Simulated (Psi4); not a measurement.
**SiH3OF (SMILES O[SiH2]F): M06-L/cc-pVDZ**

What is the vertical ionisation energy of SiH3OF at M06-L/cc-pVDZ? The job is set up through a Python script.

The results are computed with Psi4 1.11.

### Step 1. The molecule

The species is SiH3OF (6 atoms), meant as a singlet with charge 0. SMILES: `O[SiH2]F`. The coordinates come from a PBE0-D4/def2-TZVP relaxation. This is one conformer, not always the lowest.

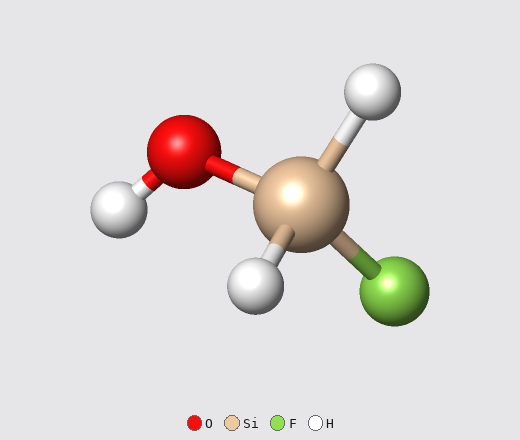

Viewed from a chosen angle; oxygen red, silicon light orange, fluorine green, hydrogen white.

### Step 2. A single-point energy at M06-L/cc-pVDZ

Contents of job.py:

```python
import psi4

psi4.set_memory(1600000000)
psi4.set_num_threads(1)
psi4.core.set_output_file('run.log', False)

molecule = psi4.geometry("""
O     -0.853500    -0.209200    -0.924100
Si     0.378300    -0.009300     0.123900
F      0.180800    -0.922800     1.417800
H     -1.714200     0.150200    -0.705600
H      1.595600    -0.458500    -0.575800
H      0.455100     1.385600     0.617600
units angstrom
symmetry c1
""")

psi4.set_options({
    'basis': 'cc-pVDZ',
    'puream': True,
    'scf_type': 'pk',
    'dft_radial_points': 99,
    'dft_spherical_points': 590,
})

energy_value, wavefunction = psi4.energy("m06-l", return_wfn=True)
print(f'm06-l energy: {energy_value:.10f} Eh')
```

Run with:

```console
$ python job.py
```

run.log:

```text
=> Loading Basis Set <=

    Name: CC-PVDZ
    Role: ORBITAL
    Keyword: BASIS

         ---------------------------------------------------------
                                   SCF
                              RKS Reference
                        1 Threads,   1525 MiB Core
         ---------------------------------------------------------

  ==> Geometry <==

    Molecular point group: c1
    Full point group: C1

    Geometry (in Angstrom), charge = 0, multiplicity = 1:

       Center              X                  Y                   Z               Mass
    ------------   -----------------  -----------------  -----------------  -----------------
         O           -0.864198837733     0.094651915981    -1.150672808417    15.994914619570
         SI           0.367601162267     0.294551915981    -0.102672808417    27.976926534650
         F            0.170101162267    -0.618948084019     1.191227191583    18.998403162730
         H           -1.724898837733     0.454051915981    -0.932172808417     1.007825032230
         H            1.584901162267    -0.154648084019    -0.802372808417     1.007825032230
         H            0.444401162267     1.689451915981     0.391027191583     1.007825032230

  Running in c1 symmetry.

  Rotational constants: A =      0.80657  B =      0.24856  C =      0.20704 [cm^-1]
  Rotational constants: A =  24180.35773  B =   7451.51440  C =   6206.79182 [MHz]
  Nuclear repulsion =  119.528429804854525

  Charge       = 0
  Multiplicity = 1
  Electrons    = 34
  Nalpha       = 17
  Nbeta        = 17

  ==> Algorithm <==

  SCF Algorithm Type is PK.
  DIIS enabled.
  MOM disabled.
  Fractional occupation disabled.
  Guess Type is SAD.
  Energy threshold   = 1.00e-06
  Density threshold  = 1.00e-06
  Integral threshold = 1.00e-12

  ==> Primary Basis <==

  Basis Set: CC-PVDZ
    Blend: CC-PVDZ
    Number of shells: 29
    Number of basis functions: 61
    Number of Cartesian functions: 64
    Spherical Harmonics?: true
    Max angular momentum: 2

  ==> DFT Potential <==

   => LibXC <=

    Version 7.1.2

   => Composite Functional: M06-L <=

    M06-L Meta-GGA XC Functional

    Deriv               =              1
    GGA                 =           TRUE
    Meta                =           TRUE

    Exchange Hybrid     =          FALSE
    MP2 Hybrid          =          FALSE

   => Exchange Functionals <=

    1.0000   XC_MGGA_X_M06_L

   => Correlation Functionals <=

    1.0000   XC_MGGA_C_M06_L

   => LibXC Density Thresholds  <==

    XC_MGGA_C_M06_L:  1.00E-12
    XC_MGGA_X_M06_L:  1.00E-15

   => Molecular Quadrature <=

    Radial Scheme          =       TREUTLER
    Pruning Scheme         =           NONE
    Nuclear Scheme         =       TREUTLER

    Blocking Scheme        =         OCTREE
    BS radius alpha        =              1
    Pruning alpha          =              1
    Radial Points          =             99
    Spherical Points       =            590
    Total Points           =         335712
    Total Blocks           =           2483
    Max Points             =            256
    Max Functions          =             61
    Weights Tolerance      =       1.00E-15

  ==> Integral Setup <==

  Using in-core PK algorithm.
   Calculation information:
      Number of atoms:                   6
      Number of AO shells:              29
      Number of primitives:            109
      Number of atomic orbitals:        64
      Number of basis functions:        61

      Integral cutoff                 1.00e-12
      Number of threads:                 1

  Performing in-core PK
  Using 3577772 doubles for integral storage.
  We computed 94315 shell quartets total.
  Whereas there are 94830 unique shell quartets.

  ==> DiskJK: Disk-Based J/K Matrices <==

    J tasked:                  Yes
    K tasked:                   No
    wK tasked:                  No
    Memory [MiB]:              105
    Schwarz Cutoff:          1E-12

  Cached 50.0% of DFT collocation blocks in 0.628 [GiB].

  Minimum eigenvalue in the overlap matrix is 2.0914962294E-02.
  Reciprocal condition number of the overlap matrix is 5.4120633260E-03.
    Using symmetric orthogonalization.

  ==> Pre-Iterations <==

  SCF Guess: Superposition of Atomic Densities via on-the-fly atomic UHF (no occupation information).

   -------------------------
    Irrep   Nso     Nmo
   -------------------------
     A         61      61
   -------------------------
    Total      61      61
   -------------------------

  ==> Iterations <==

                        Total Energy        Delta E     RMS |[F,P]|

   @RKS iter SAD:  -465.96154759486177   -4.65962e+02   0.00000e+00
   @RKS iter   1:  -466.24451501245272   -2.82967e-01   1.19678e-02 ADIIS/DIIS
   @RKS iter   2:  -465.80674690327481    4.37768e-01   2.05191e-02 ADIIS/DIIS
   @RKS iter   3:  -466.42810105619185   -6.21354e-01   1.62101e-03 ADIIS/DIIS
   @RKS iter   4:  -466.43102058936620   -2.91953e-03   1.07607e-03 ADIIS/DIIS
   @RKS iter   5:  -466.43239275512622   -1.37217e-03   2.50402e-04 ADIIS/DIIS
   @RKS iter   6:  -466.43248598197192   -9.32268e-05   4.14726e-05 DIIS
   @RKS iter   7:  -466.43248926366471   -3.28169e-06   6.51410e-06 DIIS
   @RKS iter   8:  -466.43248936278081   -9.91161e-08   1.14841e-06 DIIS
   @RKS iter   9:  -466.43248936525333   -2.47252e-09   2.03095e-07 DIIS
  Energy and wave function converged.

  ==> Post-Iterations <==

   Electrons on quadrature grid:
      Ntotal   =   33.9999980741 ; deviation = -1.926e-06

    Orbital Energies [Eh]
    ---------------------

    Doubly Occupied:

       1A    -65.901177     2A    -24.490565     3A    -18.986172
       4A     -5.303934     5A     -3.615921     6A     -3.613021
       7A     -3.610301     8A     -1.165758     9A     -0.998677
      10A     -0.545657    11A     -0.466671    12A     -0.407928
      13A     -0.400717    14A     -0.372064    15A     -0.336025
      16A     -0.309115    17A     -0.292112

    Virtual:

      18A      0.030494    19A      0.045359    20A      0.078295
      21A      0.110767    22A      0.127391    23A      0.281655
      24A      0.296746    25A      0.353667    26A      0.364149
      27A      0.374192    28A      0.420877    29A      0.433099
      30A      0.514129    31A      0.617484    32A      0.739401
      33A      0.789019    34A      0.839460    35A      0.992994
      36A      1.029120    37A      1.125044    38A      1.229797
      39A      1.251155    40A      1.276185    41A      1.324042
      42A      1.397914    43A      1.426629    44A      1.510798
      45A      1.612875    46A      1.645576    47A      1.868380
      48A      1.946317    49A      2.058597    50A      2.138918
      51A      2.285204    52A      2.701199    53A      2.834168
      54A      2.925468    55A      3.077468    56A      3.591838
      57A      3.595991    58A      3.654465    59A      3.663536
      60A      3.668327    61A      3.872402

    Final Occupation by Irrep:
              A
    DOCC [    17 ]
    NA   [    17 ]
    NB   [    17 ]

  @RKS Final Energy:  -466.43248936525333

   => Energetics <=

    Nuclear Repulsion Energy =            119.5284298048545253
    One-Electron Energy =                -883.9980977531430426
    Two-Electron Energy =                 339.2731110088556079
    DFT Exchange-Correlation Energy =     -41.2359324258204651
    Empirical Dispersion Energy =           0.0000000000000000
    VV10 Nonlocal Energy =                  0.0000000000000000
    Total Energy =                       -466.4324893652533319

Computation Completed

Properties will be evaluated at   0.000000,   0.000000,   0.000000 [a0]

Properties computed using the SCF density matrix

 Multipole Moments:

 ------------------------------------------------------------------------------------
     Multipole            Electronic (a.u.)      Nuclear  (a.u.)        Total (a.u.)
 ------------------------------------------------------------------------------------

 L = 1.  Multiply by 2.5417464519 to convert [e a0] to [Debye]
 Dipole X            :         -0.4666633            0.1287650           -0.3378983
 Dipole Y            :         -1.9224363            2.4552553            0.5328190
 Dipole Z            :          2.2467613           -2.3910241           -0.1442628
 Magnitude           :                                                    0.6472118

 ------------------------------------------------------------------------------------

	total time  =         13 seconds =       0.22 minutes
```

The script printed:

```text
m06-l energy: -466.4324893653 Eh
```

Wall time 14 s (1 thread of INTEL XEON PLATINUM 8581C at 2.10GHz (Emerald Rapids), shared host); peak memory 0.99 GiB.

### Step 3. The doublet cation

Contents of job.py:

```python
import psi4

psi4.set_memory(1600000000)
psi4.set_num_threads(1)
psi4.core.set_output_file('fh3osi.out', False)

molecule = psi4.geometry("""
1 2
O     -0.853500    -0.209200    -0.924100
Si     0.378300    -0.009300     0.123900
F      0.180800    -0.922800     1.417800
H     -1.714200     0.150200    -0.705600
H      1.595600    -0.458500    -0.575800
H      0.455100     1.385600     0.617600
symmetry c1
""")

psi4.set_options(dict(reference='uks', puream=True, scf_type='pk', dft_radial_points=99, dft_spherical_points=590, maxiter=100))

E = psi4.energy('m06-l/cc-pVDZ')
print(f'total energy {E:.8f} hartree = {E * 27.211386:.5f} eV')
```

Run with:

```console
$ python job.py
```

fh3osi.out:

```text
=> Loading Basis Set <=

    Name: CC-PVDZ
    Role: ORBITAL
    Keyword: BASIS

         ---------------------------------------------------------
                                   SCF
                              UKS Reference
                        1 Threads,   1525 MiB Core
         ---------------------------------------------------------

  ==> Geometry <==

    Molecular point group: c1
    Full point group: C1

    Geometry (in Angstrom), charge = 1, multiplicity = 2:

       Center              X                  Y                   Z               Mass
    ------------   -----------------  -----------------  -----------------  -----------------
         O           -0.864198837733     0.094651915981    -1.150672808417    15.994914619570
         SI           0.367601162267     0.294551915981    -0.102672808417    27.976926534650
         F            0.170101162267    -0.618948084019     1.191227191583    18.998403162730
         H           -1.724898837733     0.454051915981    -0.932172808417     1.007825032230
         H            1.584901162267    -0.154648084019    -0.802372808417     1.007825032230
         H            0.444401162267     1.689451915981     0.391027191583     1.007825032230

  Running in c1 symmetry.

  Rotational constants: A =      0.80657  B =      0.24856  C =      0.20704 [cm^-1]
  Rotational constants: A =  24180.35773  B =   7451.51440  C =   6206.79182 [MHz]
  Nuclear repulsion =  119.528429804854525

  Charge       = 1
  Multiplicity = 2
  Electrons    = 33
  Nalpha       = 17
  Nbeta        = 16

  ==> Algorithm <==

  SCF Algorithm Type is PK.
  DIIS enabled.
  MOM disabled.
  Fractional occupation disabled.
  Guess Type is SAD.
  Energy threshold   = 1.00e-06
  Density threshold  = 1.00e-06
  Integral threshold = 1.00e-12

  ==> Primary Basis <==

  Basis Set: CC-PVDZ
    Blend: CC-PVDZ
    Number of shells: 29
    Number of basis functions: 61
    Number of Cartesian functions: 64
    Spherical Harmonics?: true
    Max angular momentum: 2

  ==> DFT Potential <==

   => LibXC <=

    Version 7.1.2

   => Composite Functional: M06-L <=

    M06-L Meta-GGA XC Functional

    Deriv               =              1
    GGA                 =           TRUE
    Meta                =           TRUE

    Exchange Hybrid     =          FALSE
    MP2 Hybrid          =          FALSE

   => Exchange Functionals <=

    1.0000   XC_MGGA_X_M06_L

   => Correlation Functionals <=

    1.0000   XC_MGGA_C_M06_L

   => LibXC Density Thresholds  <==

    XC_MGGA_C_M06_L:  1.00E-12
    XC_MGGA_X_M06_L:  1.00E-15

   => Molecular Quadrature <=

    Radial Scheme          =       TREUTLER
    Pruning Scheme         =           NONE
    Nuclear Scheme         =       TREUTLER

    Blocking Scheme        =         OCTREE
    BS radius alpha        =              1
    Pruning alpha          =              1
    Radial Points          =             99
    Spherical Points       =            590
    Total Points           =         335712
    Total Blocks           =           2483
    Max Points             =            256
    Max Functions          =             61
    Weights Tolerance      =       1.00E-15

  ==> Integral Setup <==

  Using in-core PK algorithm.
   Calculation information:
      Number of atoms:                   6
      Number of AO shells:              29
      Number of primitives:            109
      Number of atomic orbitals:        64
      Number of basis functions:        61

      Integral cutoff                 1.00e-12
      Number of threads:                 1

  Performing in-core PK
  Using 3577772 doubles for integral storage.
  We computed 94315 shell quartets total.
  Whereas there are 94830 unique shell quartets.

  ==> DiskJK: Disk-Based J/K Matrices <==

    J tasked:                  Yes
    K tasked:                   No
    wK tasked:                  No
    Memory [MiB]:              105
    Schwarz Cutoff:          1E-12

  Cached 50.0% of DFT collocation blocks in 0.628 [GiB].

  Minimum eigenvalue in the overlap matrix is 2.0914962294E-02.
  Reciprocal condition number of the overlap matrix is 5.4120633260E-03.
    Using symmetric orthogonalization.

  ==> Pre-Iterations <==

  SCF Guess: Superposition of Atomic Densities via on-the-fly atomic UHF (no occupation information).

   -------------------------
    Irrep   Nso     Nmo
   -------------------------
     A         61      61
   -------------------------
    Total      61      61
   -------------------------

  ==> Iterations <==

                        Total Energy        Delta E     RMS |[F,P]|

   @UKS iter SAD:  -465.96154759486171   -4.65962e+02   0.00000e+00
   @UKS iter   1:  -465.82967340079597    1.31874e-01   1.10680e-02 ADIIS/DIIS
   @UKS iter   2:  -464.77846521388682    1.05121e+00   2.58147e-02 ADIIS/DIIS
   @UKS iter   3:  -465.94209974778795   -1.16363e+00   6.12646e-03 ADIIS/DIIS
   @UKS iter   4:  -465.90673508973350    3.53647e-02   7.48481e-03 ADIIS/DIIS
   @UKS iter   5:  -466.00442530854212   -9.76902e-02   1.40316e-03 ADIIS/DIIS
   @UKS iter   6:  -465.99542616780195    8.99914e-03   2.34186e-03 ADIIS/DIIS
   @UKS iter   7:  -466.00849016452031   -1.30640e-02   1.67447e-04 ADIIS/DIIS
   @UKS iter   8:  -466.00854145739373   -5.12929e-05   1.34863e-04 ADIIS/DIIS
   @UKS iter   9:  -466.00857521249873   -3.37551e-05   3.46415e-05 DIIS
   @UKS iter  10:  -466.00857768619187   -2.47369e-06   8.90235e-06 DIIS
   @UKS iter  11:  -466.00857775877199   -7.25801e-08   9.13649e-06 DIIS
   @UKS iter  12:  -466.00857787498285   -1.16211e-07   5.51299e-06 DIIS
   @UKS iter  13:  -466.00857793927378   -6.42909e-08   1.83133e-06 DIIS
   @UKS iter  14:  -466.00857794630116   -7.02738e-09   4.33856e-07 DIIS
  Energy and wave function converged.

  ==> Post-Iterations <==

   Electrons on quadrature grid:
      Nalpha   =   16.9999989527 ; deviation = -1.047e-06
      Nbeta    =   15.9999990801 ; deviation = -9.199e-07
      Ntotal   =   32.9999980328 ; deviation = -1.967e-06

   @Spin Contamination Metric:   5.758617197E-03
   @S^2 Expected:                7.500000000E-01
   @S^2 Observed:                7.557586172E-01
   @S   Expected:                5.000000000E-01
   @S   Observed:                5.000000000E-01

    Orbital Energies [Eh]
    ---------------------

    Alpha Occupied:

       1A    -66.194350     2A    -24.768233     3A    -19.306932
       4A     -5.597982     5A     -3.909273     6A     -3.907156
       7A     -3.905261     8A     -1.435864     9A     -1.308005
      10A     -0.837434    11A     -0.755898    12A     -0.693429
      13A     -0.676657    14A     -0.650883    15A     -0.627186
      16A     -0.604971    17A     -0.600835

    Alpha Virtual:

      18A     -0.217453    19A     -0.212493    20A     -0.180648
      21A     -0.146005    22A     -0.113094    23A      0.048195
      24A      0.050843    25A      0.086952    26A      0.111835
      27A      0.126182    28A      0.153237    29A      0.191514
      30A      0.270123    31A      0.363598    32A      0.471974
      33A      0.507105    34A      0.537210    35A      0.707870
      36A      0.746487    37A      0.850408    38A      0.942523
      39A      0.992655    40A      1.032709    41A      1.049128
      42A      1.113419    43A      1.131552    44A      1.230830
      45A      1.299542    46A      1.337216    47A      1.574773
      48A      1.613564    49A      1.741659    50A      1.859553
      51A      2.022878    52A      2.384514    53A      2.521770
      54A      2.616057    55A      2.772676    56A      3.320533
      57A      3.324597    58A      3.364651    59A      3.383267
      60A      3.402078    61A      3.604646

    Beta Occupied:

       1A    -66.194164     2A    -24.764092     3A    -19.298470
       4A     -5.597754     5A     -3.909118     6A     -3.906848
       7A     -3.904604     8A     -1.424952     9A     -1.278933
      10A     -0.824881    11A     -0.736374    12A     -0.671976
      13A     -0.660080    14A     -0.632448    15A     -0.602599
      16A     -0.578452

    Beta Virtual:

      17A     -0.554358    18A     -0.213974    19A     -0.208184
      20A     -0.164662    21A     -0.137364    22A     -0.107601
      23A      0.057722    24A      0.060867    25A      0.097251
      26A      0.114621    27A      0.130542    28A      0.161655
      29A      0.199158    30A      0.279787    31A      0.368548
      32A      0.475151    33A      0.522926    34A      0.566413
      35A      0.730206    36A      0.759881    37A      0.860842
      38A      0.978607    39A      1.004897    40A      1.040008
      41A      1.066015    42A      1.139335    43A      1.165687
      44A      1.256128    45A      1.348917    46A      1.383434
      47A      1.593955    48A      1.665646    49A      1.779955
      50A      1.868343    51A      2.032569    52A      2.418903
      53A      2.545479    54A      2.642311    55A      2.792374
      56A      3.333949    57A      3.340809    58A      3.374660
      59A      3.397369    60A      3.407584    61A      3.612483

    Final Occupation by Irrep:
              A
    DOCC [    16 ]
    SOCC [     1 ]
    NA   [    17 ]
    NB   [    16 ]

  @UKS Final Energy:  -466.00857794630116

   => Energetics <=

    Nuclear Repulsion Energy =            119.5284298048545253
    One-Electron Energy =                -874.2652734505144281
    Two-Electron Energy =                 329.5661538930005463
    DFT Exchange-Correlation Energy =     -40.8378881936418381
    Empirical Dispersion Energy =           0.0000000000000000
    VV10 Nonlocal Energy =                  0.0000000000000000
    Total Energy =                       -466.0085779463011590

  UHF NO Occupations:
  HONO-2 :   15  A 1.9992574
  HONO-1 :   16  A 1.9982632
  HONO-0 :   17  A 1.0000000
  LUNO+0 :   18  A 0.0017368
  LUNO+1 :   19  A 0.0007426
  LUNO+2 :   20  A 0.0001864
  LUNO+3 :   21  A 0.0001039

Computation Completed

Properties will be evaluated at   0.000000,   0.000000,   0.000000 [a0]

Properties computed using the SCF density matrix

 Multipole Moments:

 ------------------------------------------------------------------------------------
     Multipole            Electronic (a.u.)      Nuclear  (a.u.)        Total (a.u.)
 ------------------------------------------------------------------------------------

 L = 1.  Multiply by 2.5417464519 to convert [e a0] to [Debye]
 Dipole X            :         -0.1325152            0.1287650           -0.0037502
 Dipole Y            :         -1.1440663            2.4552553            1.3111890
 Dipole Z            :          1.8116911           -2.3910241           -0.5793331
 Magnitude           :                                                    1.4334774

 ------------------------------------------------------------------------------------

	total time  =         26 seconds =       0.43 minutes
```

The script printed:

```text
total energy -466.00857795 hartree = -12680.73929 eV
```

Run time: 28 s. Hardware: 1 thread of INTEL XEON PLATINUM 8581C at 2.10GHz (Emerald Rapids), shared host; peak memory 0.99 GiB.

### Step 4. Results

Level: M06-L/cc-pVDZ.

```
                                          quantity          value
                      singlet SiH3OF: total energy  -466.43249 Eh
                     singlet SiH3OF: dipole moment         1.65 D
                       singlet SiH3OF: HOMO energy       -7.95 eV
                       singlet SiH3OF: LUMO energy        0.83 eV
                     singlet SiH3OF: HOMO–LUMO gap        8.78 eV
                      doublet cation: total energy  -466.00858 Eh
doublet cation: HOMO energy (highest over α and β)      -15.74 eV
 doublet cation: LUMO energy (lowest over α and β)      -15.08 eV
                              doublet cation: ⟨S²⟩          0.756
vertical ionisation energy (to the doublet cation)      11.535 eV
```

Removing an electron at fixed nuclei costs 11.54 eV (1113 kJ/mol). The negative HOMO energy of the first species, 7.95 eV, lies 3.59 eV below that difference.
